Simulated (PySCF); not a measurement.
# C3H8BFO (SMILES CC(C)OBF): what the fields show

Input

```
{"job": {"kind": "uv", "xc": "CAM-B3LYP", "basis": "def2-SVPD", "nstates": 8, "ntriplets": 3}, "charge": 0, "multiplicity": 1}
C     -1.384480     0.755460    -0.336504
C     -0.267649     0.110231     0.476707
C     -0.318881    -1.413190     0.400127
O      0.978587     0.566606    -0.052633
B      2.089742     0.693009     0.640038
F      2.130296     0.412588     1.948880
H     -2.351715     0.445819     0.049276
H     -1.311147     1.838424    -0.281316
H     -1.302039     0.455624    -1.377960
H     -0.342968     0.421335     1.527245
H      0.481799    -1.842848     0.997213
H     -1.272258    -1.772067     0.777471
H     -0.198399    -1.737138    -0.630867
H      3.068433     1.065674     0.120183
```

Command:

```sh
OMP_NUM_THREADS=1 python probes_run.py task.json out
```

Geometry: GFN2-xTB.

Theory: CAM-B3LYP/def2-SVPD, SCF density, gas phase in PySCF 2.14.0.

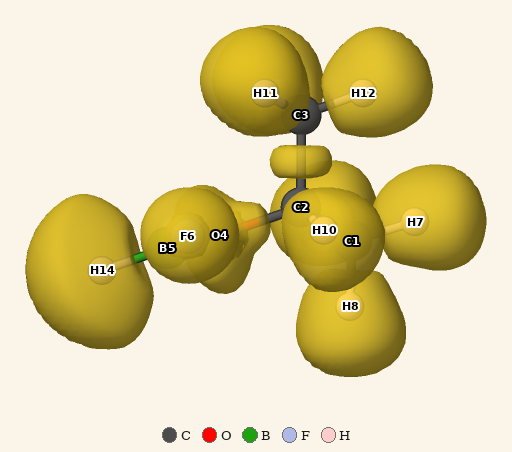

Figure 1. Isosurface of the ELF at 0.75 (yellow), seen at a tilt. Only the valence region is drawn (cores and ρ < 0.01 e/Å³ removed).

**Identify the bonds, lone pairs and shells in this picture.**

The surface consists of two regions between bonded C–C atoms (shared pairs), eight regions around hydrogen nuclei, one region on F in which the atom's valence shell and bonds are merged and one region on O in which the atom's valence shell and bonds are merged. Along the contacts the grid gives the following. B–O (1.32 Å): the ELF peaks at about 0.90 between the atoms, as expected for a short, strongly polar bond. B–F (1.34 Å): the ELF peaks at about 0.85 between the atoms, as expected for a polar covalent bond.

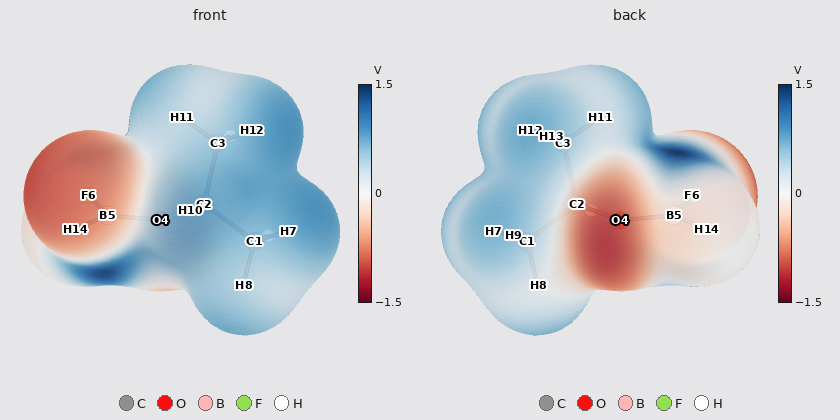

Figure 2. The molecular electrostatic potential painted on the density surface at 0.002 e/bohr³, seen from the front and from behind; red is negative and blue positive.

**Which sites attract a positive test charge, and which a negative one?**

A positive charge is drawn to the negative regions and a negative charge to the positive ones. The most negative region (about −1.1 V, or −25 kcal/mol for a unit charge) lies over O4, the most positive (about +1.4 V, or +32 kcal/mol for a unit charge) over B5. O4 is a likely acceptor of a hydrogen bond.

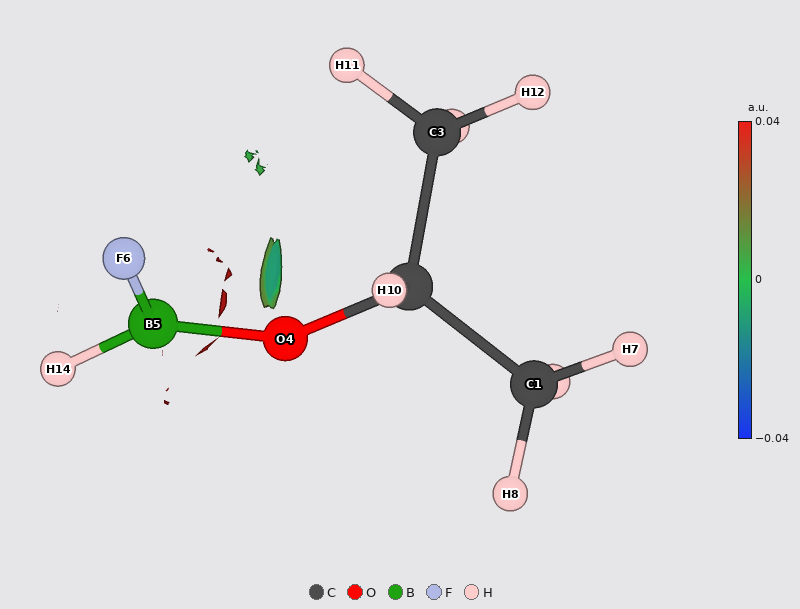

Figure 3. Non-covalent interaction (NCI) plot: the surface where the reduced density gradient is 0.6, for densities under 0.05 a.u., coloured by sign(λ₂)ρ; seen across its widest extent.

**Identify the weak interactions.**

Near H10, F6 and C2: mostly steric crowding (olive to red).

The TDDFT CAM-B3LYP/def2-SVPD run behind this (14 atoms in its input) took 64 s of wall time on one thread of Arm Neoverse N1, with a peak memory of 0.82 GiB. The host was shared, so the time is rough.
